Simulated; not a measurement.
# 6 CH3OH in a periodic box: molecular dynamics, part 3 of 3

The plan is to see how the packed molecules move, order and perhaps react. The start is relaxed first. Runs: 210 steps of 0.5 fs under a Langevin thermostat at 400 K; 330 steps of 0.5 fs under a Langevin thermostat at 400 K. The molecules were packed at random to 0.722 g/cm³.

DFT PBE+D3(BJ), plane waves, PAW, scalar-relativistic, no spin polarisation. The steps go on from the part before.

## Step 10: Frames and traces

The trajectory, every 13 steps (energies from step 0); msd is the mean square displacement from the start, the centre of mass held:

```tsv
time (fs)	T (K)	potential energy change (meV/atom)	msd H (Å²)	msd O (Å²)	msd C (Å²)
0.0	389	0.0	0.000	0.000	0.000
6.5	395	-1.6	0.031	0.001	0.003
13.0	423	-3.8	0.071	0.005	0.008
19.5	328	6.4	0.091	0.012	0.018
26.0	383	-5.2	0.105	0.020	0.032
32.5	332	5.2	0.178	0.027	0.041
39.0	345	2.1	0.229	0.033	0.051
45.5	364	0.7	0.266	0.040	0.063
52.0	390	-0.6	0.323	0.048	0.077
58.5	358	-1.7	0.409	0.053	0.079
65.0	368	0.8	0.502	0.056	0.083
71.5	347	3.8	0.571	0.063	0.099
78.0	379	3.8	0.650	0.076	0.111
84.5	373	10.1	0.709	0.096	0.114
91.0	370	7.0	0.804	0.114	0.116
97.5	348	10.6	0.908	0.131	0.122
104.0	391	8.4	0.970	0.153	0.135
110.5	352	10.4	0.999	0.178	0.144
117.0	395	9.1	1.021	0.209	0.143
123.5	360	16.7	1.103	0.243	0.132
130.0	380	17.9	1.136	0.270	0.138
136.5	446	9.3	1.176	0.291	0.158
143.0	471	8.2	1.228	0.313	0.169
149.5	489	8.8	1.229	0.345	0.160
156.0	407	20.4	1.224	0.380	0.164
162.5	407	16.1	1.221	0.404	0.187
165.0	441	9.6	1.252	0.412	0.197
```

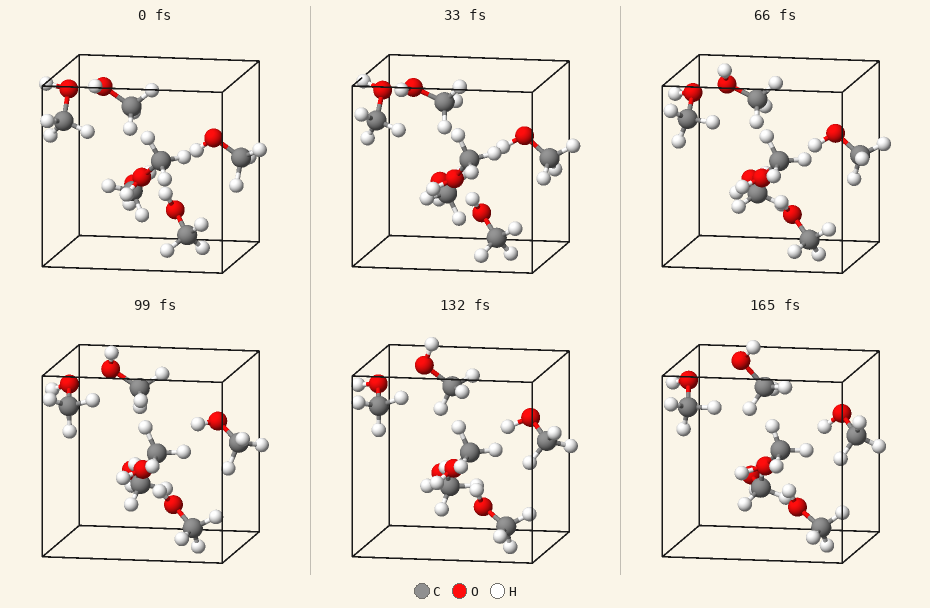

Six frames of the run, seen slightly off an axis. Each atom of the cell is drawn once. Atoms are followed across the cell's faces. Sticks are the contacts of the first frame, kept unless stretched by 40 %.

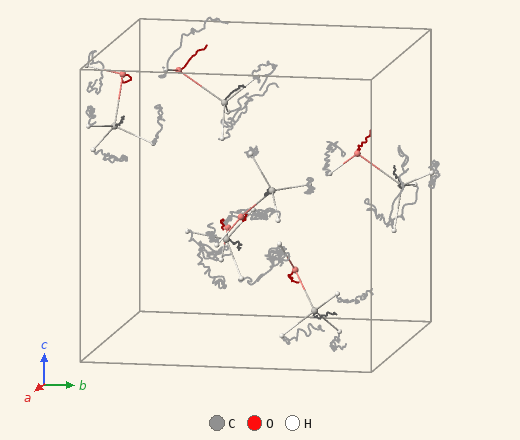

The track of every atom over the whole run, drawn from its starting place (pale balls).

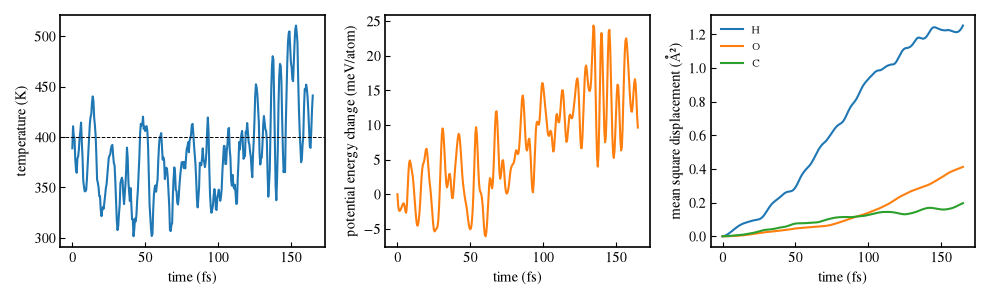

Time series of the run, each on its own scale. The dashed line is the set temperature.

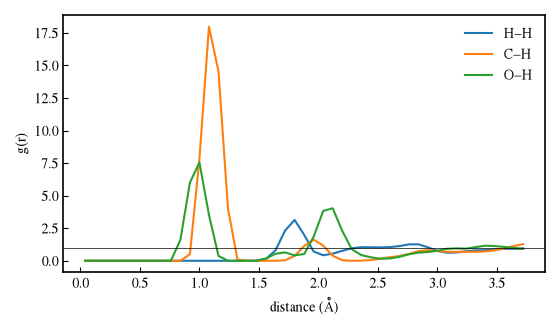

Pair distribution functions over the second half of the run, in bins of 0.08 Å, lightly smoothed, out to 3.8 Å.

First peaks of g(r) (not always the tallest), and, where a minimum follows, the mean number of second-named atoms round a first-named one up to the next minimum:

```tsv
pair	peak (Å)	height	minimum (Å)	neighbours
H–H	1.80	3.1	2.04	1.6
C–H	1.08	18.0	1.40	3.0
O–H	1.00	7.6	1.24	1.0
```

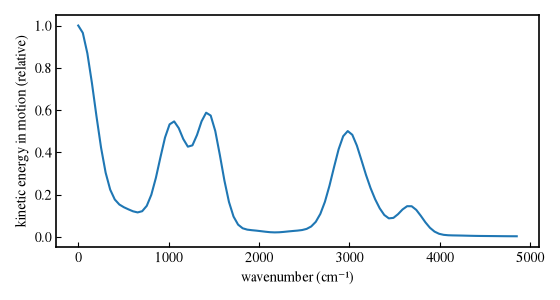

Power spectrum of the mass-weighted velocities; a run of 165 fs resolves no finer than about 400 cm⁻¹.

## Step 11: Frames from the trajectory

Positions (Å) and forces (eV/Å):

```xyz
36
Lattice="7.619 0.000 0.000 0.000 7.619 0.000 0.000 0.000 7.619" Properties=species:S:1:pos:R:3:forces:R:3 pbc="T T T" time_fs=55.0 T=304 dE=0.2288
C     2.370    7.190    3.867   -0.292   -0.321   -0.087
O     2.110    6.031    4.767   -0.649    3.354    0.137
H     1.880    8.052    4.382    0.897   -0.430   -0.130
H     2.407    5.289    4.308    0.870   -2.318   -1.427
H     3.507    7.303    3.691   -1.539    0.140    0.294
H     1.827    7.149    2.853    0.736   -0.520    1.091
C     5.385    4.332    4.117    2.505    1.830    1.131
O     4.660    3.530    3.241   -0.440   -0.456    0.151
H     4.992    5.367    4.181   -0.723   -0.398   -0.161
H     5.176    2.780    2.805    0.300    0.412    0.449
H     5.561    4.069    5.239   -0.723   -0.555   -1.503
H     6.442    4.630    3.777   -0.856   -0.928   -0.042
C     2.106    2.728    6.038   -0.251    0.886    0.578
O     2.117    1.424    6.620   -1.275   -0.007   -0.420
H     1.064    3.025    5.693    0.981   -0.620    0.316
H     2.942    1.300    7.081    0.824    0.089    0.295
H     2.410    3.492    6.794   -0.252   -0.374   -0.394
H     2.807    2.779    5.203    0.046    0.073   -0.400
C    -0.177    2.355    1.718    0.366   -0.746   -0.701
O    -1.408    1.729    2.069   -0.728   -0.293   -0.443
H     0.299    2.700    2.630   -0.057    0.847   -0.076
H    -1.679    1.218    1.264   -0.101    0.313    0.292
H     0.462    1.594    1.334    1.030   -1.165   -0.060
H    -0.195    2.962    0.794   -0.484    0.970    0.786
C     3.504    5.235    0.556    0.947   -2.197   -2.558
O     2.826    4.382    1.402   -1.847    0.008   -0.158
H     2.925    5.528   -0.315   -0.844    0.154   -0.037
H     3.455    3.967    1.990    0.903   -0.309    0.967
H     3.862    6.100    0.999    1.002    2.053    1.295
H     4.346    4.672    0.031   -0.153    0.609    0.612
C     6.643    0.755    5.984    1.016    1.160   -0.816
O     5.567    0.779    6.895   -0.469    0.765    1.263
H     7.041    1.791    5.681   -0.906   -1.020    0.889
H     5.117   -0.072    6.833   -0.060   -0.231   -0.035
H     7.507    0.198    6.360    0.070   -0.181   -0.026
H     6.244    0.353    5.076    0.155   -0.594   -1.071
36
Lattice="7.619 0.000 0.000 0.000 7.619 0.000 0.000 0.000 7.619" Properties=species:S:1:pos:R:3:forces:R:3 pbc="T T T" time_fs=110.0 T=363 dE=0.3955
C     2.407    7.074    4.044    0.856    1.766   -0.491
O     1.749    6.168    4.833   -2.414    0.196    0.909
H     1.737    7.984    3.991    0.335   -0.856   -0.697
H     2.181    5.345    4.836    1.046   -1.864   -0.111
H     3.222    7.500    4.675    0.529   -0.136   -0.806
H     2.737    6.643    3.027   -0.414    0.851    1.223
C     5.579    4.303    4.021    0.711   -0.741    1.062
O     4.702    3.561    3.180   -0.559    0.426    0.852
H     5.048    5.274    4.034    1.220    0.288    0.055
H     5.158    2.750    2.925    0.536   -0.982   -0.658
H     5.628    3.940    5.149   -0.300    0.272   -1.782
H     6.671    4.180    3.625   -1.658    1.050    0.626
C     2.201    2.940    6.187   -1.227   -0.631    0.405
O     2.238    1.728    6.982   -0.624    0.487   -1.299
H     1.692    2.561    5.288    0.007    0.732   -0.162
H     2.776    1.965    7.713    1.019    0.203    1.645
H     1.639    3.776    6.705    0.189   -0.769   -0.480
H     3.187    3.323    5.942    0.554   -0.064   -0.190
C    -0.129    2.507    1.676   -0.794   -0.372    1.855
O    -1.362    1.773    2.013    0.030    0.336   -0.895
H     0.562    2.382    2.514    0.149   -0.394    0.066
H    -1.742    1.507    1.131    0.130    0.035    0.890
H     0.229    2.014    0.825    1.156   -0.243   -1.492
H    -0.210    3.591    1.605   -0.592    0.257   -0.534
C     3.539    5.482    0.570   -0.949   -0.399    2.172
O     2.873    4.417    1.397    2.705    1.018   -0.039
H     3.001    5.537   -0.331   -0.931    0.249   -1.381
H     3.653    4.189    2.045   -1.542   -0.063   -0.686
H     3.480    6.471    1.088    0.025   -0.419   -0.240
H     4.574    5.280    0.333    0.658   -0.415    0.131
C     6.528    0.773    6.095   -0.760    1.676    0.651
O     5.260    0.521    6.764    1.095    0.848    0.742
H     6.804    1.834    6.431   -0.092   -1.365   -0.474
H     4.890   -0.319    6.509   -0.150   -0.773   -0.339
H     7.358    0.089    6.227    0.180   -0.476    0.778
H     6.338    0.784    5.047   -0.122    0.274   -1.302
36
Lattice="7.619 0.000 0.000 0.000 7.619 0.000 0.000 0.000 7.619" Properties=species:S:1:pos:R:3:forces:R:3 pbc="T T T" time_fs=165.0 T=441 dE=0.3464
C     2.255    6.999    4.307    0.488   -1.426   -1.864
O     1.318    6.192    5.046    0.031   -0.801   -1.266
H     1.808    7.858    3.808   -0.395    0.496    0.335
H     1.163    5.422    4.437   -0.117    0.723    0.912
H     3.037    7.288    4.996    0.449    0.357    0.096
H     2.694    6.416    3.381   -0.432    0.689    1.764
C     5.496    4.441    4.160   -0.952   -0.479   -3.258
O     4.546    3.618    3.303    1.831   -1.014    0.489
H     5.152    5.471    4.132   -0.485    0.302   -0.093
H     5.021    2.704    3.051   -0.677    2.436    0.481
H     5.410    4.088    5.140    0.493   -0.723    1.711
H     6.482    4.477    3.655   -0.079   -0.427    0.642
C     2.160    3.090    6.202   -0.788   -2.369   -0.857
O     2.368    2.127    7.308   -0.106    1.692   -0.771
H     2.544    2.531    5.327    0.231    0.544   -0.071
H     2.754    2.735    7.962    0.001   -0.063    0.614
H     1.075    3.232    5.936    0.451    0.058    0.726
H     2.642    4.053    6.304    0.245    0.180    0.290
C    -0.191    2.449    1.524    0.835    1.443    1.754
O    -1.398    1.781    1.825   -0.643   -0.452    0.274
H     0.279    2.613    2.554   -0.255   -0.019   -1.063
H    -2.034    1.864    1.098    0.133   -0.356   -0.454
H     0.585    1.929    0.942   -0.544   -0.277   -0.311
H    -0.372    3.474    1.112    0.155   -0.517    0.011
C     3.533    5.769    0.605   -0.149   -0.692    2.216
O     2.969    4.647    1.329   -1.346    0.433   -2.274
H     2.916    5.885   -0.251   -0.559    0.303   -1.024
H     3.464    4.391    2.089    1.595   -0.354    1.526
H     3.463    6.650    1.253   -0.025    0.391   -0.188
H     4.582    5.640    0.364    0.493   -0.295   -0.252
C     6.350    0.701    5.991   -1.121    1.599    1.402
O     5.191    0.492    6.917    1.714    1.004   -0.173
H     6.488    1.849    6.034    0.108   -1.646   -0.099
H     4.668   -0.279    6.708   -0.008   -0.576   -0.476
H     7.291    0.175    6.254   -0.525    0.084    0.169
H     6.031    0.450    5.000   -0.047   -0.251   -0.917
```

Reading of run 2. Against a set 400 K the second half averages 398 K with a spread of 45 K (in equilibrium 36 atoms would scatter by about 54 K, over a far longer run). Over the second half H atoms stand 1.0 Å (root mean square) from where they began, and the farthest move is 2.3 Å.

## Step 12: Outcome

The summary covers parts 1 to 3.

| quantity | value |
| --- | --- |
| relaxation of the start | 13 moves, 1.299 eV lower |
| run 1: length | 210 steps of 0.5 fs |
| run 1: temperature, first and last step | 389 and 352 K |
| run 1: temperature, second half | mean 310 K, from 241 to 378 K |
| run 1: potential energy, second half | +32 meV/atom from this run's first step |
| run 1: mean square displacement, second half | H 0.267, C 0.087, O 0.077 Å² |
| run 2: length | 330 steps of 0.5 fs |
| run 2: temperature, first and last step | 389 and 441 K |
| run 2: temperature, second half | mean 398 K, from 325 to 511 K |
| run 2: potential energy, second half | +12 meV/atom from this run's first step |
| run 2: mean square displacement, second half | H 1.1, O 0.241, C 0.145 Å² |

What this shows: Mean temperatures of the second halves: 310 K, 398 K. In the last run: over the second half H atoms stand 1.0 Å (root mean square) from where they began, and the farthest move is 2.3 Å. 165 fs on 36 atoms is far too short and small for converged averages. The nuclei move classically, without zero-point motion, which matters most for hydrogen.

Wall times with 36 atoms in the input: PBE-D3(BJ) relaxation, 43 s; PBE-D3(BJ) dynamics run (2 runs), 6.6 to 10 min each. They ran on one thread of Arm Neoverse V2. Launch command: `dft run input.yaml --threads 1 --pin off --max-ram 3072MiB --backend cpu --events-out ev --progress --plain --runs-dir out`. This isn't a like-for-like benchmark. The hosts were shared, so the times are rough. The program was a development build.
